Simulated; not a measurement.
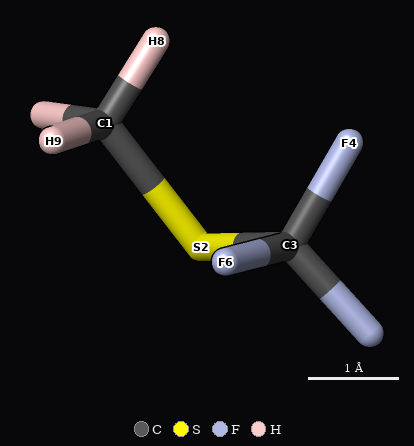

Figure 1. The input geometry (stick view, seen at a tilt; atoms are numbered from 1 in the order of the input).

# Single-point calculation of C2H3F3S

The run: single-point calculation of C2H3F3S. Method and program: RKS M06-2X-d3bjatm/def2-TZVPP.

The geometry comes from this level: PBE0-D4/def2-TZVP.

The input
```yaml
crystal:
  periodic: [false, false, false]
  atoms:
    - {symbol: C, position_ang: [-0.264557, -1.100088, 0.810138]}
    - {symbol: S, position_ang: [1.180656, -0.334511, 0.060101]}
    - {symbol: C, position_ang: [0.352418, 1.022751, -0.776842]}
    - {symbol: F, position_ang: [-0.550054, 0.609373, -1.673643]}
    - {symbol: F, position_ang: [1.270569, 1.742003, -1.418169]}
    - {symbol: F, position_ang: [-0.296527, 1.835610, 0.064455]}
    - {symbol: H, position_ang: [0.112472, -1.958337, 1.366302]}
    - {symbol: H, position_ang: [-0.961941, -1.447420, 0.049246]}
    - {symbol: H, position_ang: [-0.754434, -0.415783, 1.501312]}
basis:
  gaussian: {orbitals: def2-TZVPP}
hamiltonian: {xc: {name: M06-2X}, dispersion: d3bjatm}
accuracy: high
output: {forces: true}
```

Hardware: 4 threads of AMD EPYC, 23 GiB of memory available, shared host.

Run as:
```bash
dft run in.yaml --threads 4 --pin off --events-out ev --progress --plain --max-ram 10444MiB
```

The program's output
```
Error: YAML parse error: error: line 15 column 19: hamiltonian.xc: no functional is named "M06-2X"; the names, which are not case-sensitive, are SVWN5, SPW92, PBE, PBE0, PBEsol, revPBE, revPBE0, RPBE, rPW86-PBE, HSE06, wPBEh, LC-wPBE, HISS, HF, BLYP, B3LYP, B3LYP5, BHLYP, CAM-B3LYP, r2SCAN, r2SCANh, r2SCAN0, r2SCAN50, B97, wB97, wB97X, wB97X-V, B97M-V, wB97M-V, B2PLYP, B2GP-PLYP, PBE0-DH, PBE-QIDH
  --> <input>:15:19
   |
13 | basis:
14 |   gaussian: {orbitals: def2-TZVPP}
15 | hamiltonian: {xc: {name: M06-2X}, dispersion: d3bjatm}
   |                   ^ hamiltonian.xc: no functional is named "M06-2X"; the names, which are not case-sensitive, are SVWN5, SPW92, PBE, PBE0, PBEsol, revPBE, revPBE0, RPBE, rPW86-PBE, HSE06, wPBEh, LC-wPBE, HISS, HF, BLYP, B3LYP, B3LYP5, BHLYP, CAM-B3LYP, r2SCAN, r2SCANh, r2SCAN0, r2SCAN50, B97, wB97, wB97X, wB97X-V, B97M-V, wB97M-V, B2PLYP, B2GP-PLYP, PBE0-DH, PBE-QIDH
16 | accuracy: high
17 | output: {forces: true}
   |
```

What the run reported

| quantity | value |
| --- | --- |
| outcome | refused by the program |

Diagnosis

The input was spoiled on purpose: method. The program refused the input: “YAML parse error: error: line 15 column 19: hamiltonian.xc: no functional is named "M06-2X" …”

The run behind this (9 atoms in its input) lasted 0.05 s of wall time on 4 threads of AMD EPYC 7B13. The machine was shared with other jobs. The program was a development build.
